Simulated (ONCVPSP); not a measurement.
## Pseudopotential generation, with input and output: Bi

- system: bismuth (Bi, Z = 83), core [Xe] 4f14, reference valence 5d10 6s2 6p1 (an ion of charge +2), valence charge 15.
- method: ONCV potential, revPBE, scalar-relativistic, made with ONCVPSP 4.0.1

## Input file
```
# ATOM AND REFERENCE CONFIGURATION
# atsym  z   nc   nv     iexc    psfile
  Bi 83.00   12    3  -102130      upf
#
#   n    l    f
    1    0    2.00
    2    0    2.00
    2    1    6.00
    3    0    2.00
    3    1    6.00
    3    2   10.00
    4    0    2.00
    4    1    6.00
    4    2   10.00
    4    3   14.00
    5    0    2.00
    5    1    6.00
    5    2   10.00
    6    0    2.00
    6    1    1.00
#
# PSEUDOPOTENTIAL AND OPTIMIZATION
# lmax
    2
#
#   l,   rc,      ep,       ncon, nbas, qcut
    0    2.00    0.00    5    8    3.80
    1    2.35    0.00    4    8    4.10
    2    1.70    0.00    4    9   10.50
#
# LOCAL POTENTIAL
# lloc, lpopt,  rc(5),   dvloc0
    4    5    1.55    1.00
#
# VANDERBILT-KLEINMAN-BYLANDER PROJECTORs
# l, nproj, debl
    0    2    3.30
    1    2    3.30
    2    2    3.00
#
# MODEL CORE CHARGE
# icmod, fcfact, rcfact
    3    4.75    1.55
#
# LOG DERIVATIVE ANALYSIS
# epsh1, epsh2, depsh
   -3.00    5.00    0.02
#
# OUTPUT GRID
# rlmax, drl
    6.00    0.01
#
# TEST CONFIGURATIONS
# ncnf
    4
# nvcnf
#   n    l    f
    3
    5    2   10.00
    6    0    2.00
    6    1    3.00
#
    3
    5    2   10.00
    6    0    2.00
    6    1    2.00
#
    3
    5    2   10.00
    6    0    2.00
    6    1    0.00
#
    3
    5    2    9.00
    6    0    2.00
    6    1    4.00
#
```

Command:
```bash
oncvpsp.x < Bi.dat > Bi.out
```

## Log (extracts)
```
ONCVPSP  (Optimized Norm-Conservinng Vanderbilt PSeudopotential)
scalar-relativistic version 4.0.1

#   n    l    f        energy (Ha)
    1    0    2.00    -3.3334795E+03
    2    0    2.00    -5.9945917E+02
    2    1    6.00    -5.1271765E+02
    3    0    2.00    -1.4519403E+02
    3    1    6.00    -1.2042007E+02
    3    2   10.00    -9.5586429E+01
    4    0    2.00    -3.3826566E+01
    4    1    6.00    -2.5712078E+01
    4    2   10.00    -1.6450130E+01
    4    3   14.00    -6.2521675E+00
    5    0    2.00    -6.4416711E+00
    5    1    6.00    -4.1662678E+00
    5    2   10.00    -1.6352214E+00
    6    0    2.00    -1.1248247E+00
    6    1    1.00    -7.0104578E-01

Reference configufation results
  iterations    23
  all-electron total energy (Ha)   -2.15303496D+04

Begin loop to  construct optimized pseudo wave functions
and semi-local pseudopoentials for all angular momenta

   Wellstate for l =  0  n =  8
     eigenvalue =   2.1752
     asymptotic potential =   2.6752
     half-point radius =  3.1379

Calculating optimized projector #   1

 for l=   0

    Fraction of norm inside rc  0.502626
    Optimizing pswf for qcut=   3.79 a_B^-1,  ecut=   7.19 Ha
    Residual kinetic energy error=  1.17D-03 Ha
 ERROR pspot:  first pseudo wave function has node,          program will stop
 ERROR pspot: try changing psp parameters for this l
```

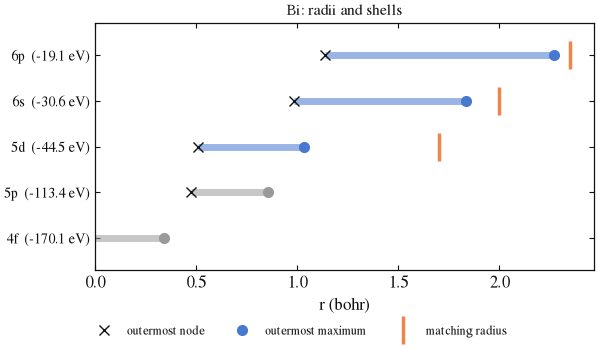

Fig. 1: Outer shells of the all-electron reference atom: each bar runs from the outermost node (or the nucleus) to the outermost maximum of u(r); the tick is the radius chosen for the pseudo-wave. Shells without a tick have no pseudo-wave of their own. Levels, nodes and maxima are from ld1.x, scalar-relativistic.

- Radii against the shells: 5d: 1.70 bohr, outside the maximum; 6s: 2.00 bohr, outside the maximum; 6p: 2.35 bohr, outside the maximum.

## Outcome

- outcome: ended with an error
- hardware: 1 CPU thread, shared host

## Diagnosis

The generator stopped with the message “ERROR pspot: first pseudo wave function has node, program will stop”. In words: the optimised pseudo-wave of the first projector has a node, so the radial equation cannot be inverted for a potential. It was at work on the s channel when it stopped.

Timing: the ONCVPSP run behind this lasted 0.22 s of wall time on one thread (processor not recorded).
